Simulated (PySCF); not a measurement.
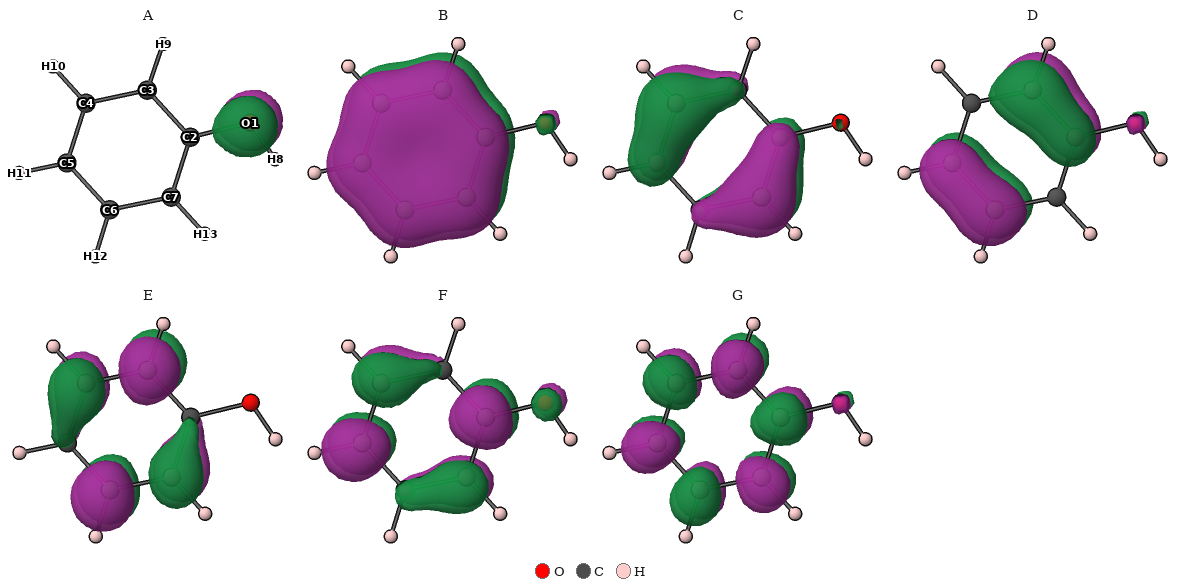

Figure 1: C6H6O, SMILES `Oc1ccccc1`. Natural orbitals of the π active space, CASSCF(8,7), singlet state, in order of falling occupation.

Method: def2-SVP basis; geometry: GFN2-xTB; program: PySCF. No frequency check shows the geometry to be a minimum.

The calculation's input:

```python
import numpy as np
from pyscf import gto, scf, dft, mcscf, mrpt
from pyscf.mcscf import avas

def solve(mol, dm0=None, hcore=None):
    mf = scf.ROHF(mol) if mol.spin else scf.RHF(mol)
    mf = mf.density_fit(auxbasis='def2-universal-jkfit')
    mf.conv_tol, mf.max_cycle = 1e-8, 80
    if hcore is not None:
        mf.get_hcore = lambda *args: hcore
    mf.kernel(dm0)
    if not mf.converged:
        mf = mf.newton().run(mf.mo_coeff, mf.mo_occ, max_cycle=30)
    assert mf.converged, 'SCF not converged'
    return mf

mol = gto.M(atom='''
O     -2.29411    -0.11411     0.00000
C     -0.93509    -0.03413     0.00000
C     -0.20604    -1.21930     0.00000
C      1.17423    -1.17693     0.00000
C      1.84031     0.03818     0.00000
C      1.11514     1.21638     0.00000
C     -0.26809     1.18480     0.00000
H     -2.67312     0.77310     0.00000
H     -0.74031    -2.15600     0.00000
H      1.73450    -2.10005     0.00000
H      2.91923     0.06617     0.00000
H      1.62513     2.16856     0.00000
H     -0.83525     2.10709     0.00000
''', basis='def2-svp', charge=0, spin=0, verbose=4)
mf = solve(mol)
ncas, nel, orbs = avas.avas(mf, ['C 2pz', 'O 2pz'], threshold=0.5, openshell_option=3)
print('active space', nel, ncas)
assert 2 <= ncas <= 10, 'active space too large or empty'
mc = mcscf.CASSCF(mf, ncas, nel)
mc.natorb, mc.max_cycle_macro = True, 60
mc.fix_spin_(ss=mol.spin / 2 * (mol.spin / 2 + 1))
mc.kernel(orbs)
occ = mc.mo_occ[mc.ncore:mc.ncore + ncas]
print('natural occupations', occ.round(4))
e2 = mrpt.NEVPT(mc).kernel()
out = dict(c=mc.mo_coeff[:, mc.ncore:mc.ncore + ncas], occ=occ, e=mc.e_tot, e2=e2, ehf=mf.e_tot, ok=mc.converged, nel=nel, w0=abs(mc.ci).max() ** 2, dm=mc.make_rdm1())
# the other spin state at the same geometry
other = mol.copy().set(spin=2).build()
mo = scf.ROHF(other).density_fit(auxbasis='def2-universal-jkfit').run()
na = (nel + other.spin) // 2
m2 = mcscf.CASSCF(mo, ncas, (na, nel - na))
m2.natorb = True
m2.fix_spin_(ss=other.spin / 2 * (other.spin / 2 + 1))
m2.kernel(mc.mo_coeff)
e2o = mrpt.NEVPT(m2).kernel()
print('other state above this one / eV: CASSCF', (m2.e_tot - mc.e_tot) * 27.211386, 'NEVPT2', (m2.e_tot + e2o - mc.e_tot - e2) * 27.211386)
np.savez('result.npz', eo=m2.e_tot, e2o=e2o, oko=m2.converged, occo=m2.mo_occ[mc.ncore:mc.ncore + ncas], co=m2.mo_coeff[:, mc.ncore:mc.ncore + ncas], **out)
```

Command:

```sh
OMP_NUM_THREADS=1 python input.py
```

The run took 78 s on 1 thread of Arm Neoverse V2, with other jobs on the host, peak memory 0.38 GiB.

What are the natural occupation numbers?

Answer. A 2.00, B 1.96, C 1.91, D 1.91, E 0.10, F 0.09, G 0.04.

How multiconfigurational is the state?

Answer. The leading determinant weighs 0.89; the effective number of unpaired electrons, Σ n²(2−n)², is 0.14; the most occupied of the weakly occupied orbitals holds 0.10 e, as in an ordinary closed-shell π system. The active space lowers the energy by 1.93 eV against Hartree–Fock.

Where does the lowest triplet lie relative to the singlet, at this geometry and within this active space?

Answer. 4.43 eV above it by strongly contracted NEVPT2 (+4.00 eV by CASSCF); a small basis tends to put such gaps a few tenths of an eV too high. This is a vertical energy for π states alone; a state that uses lone pairs or σ orbitals may lie lower.
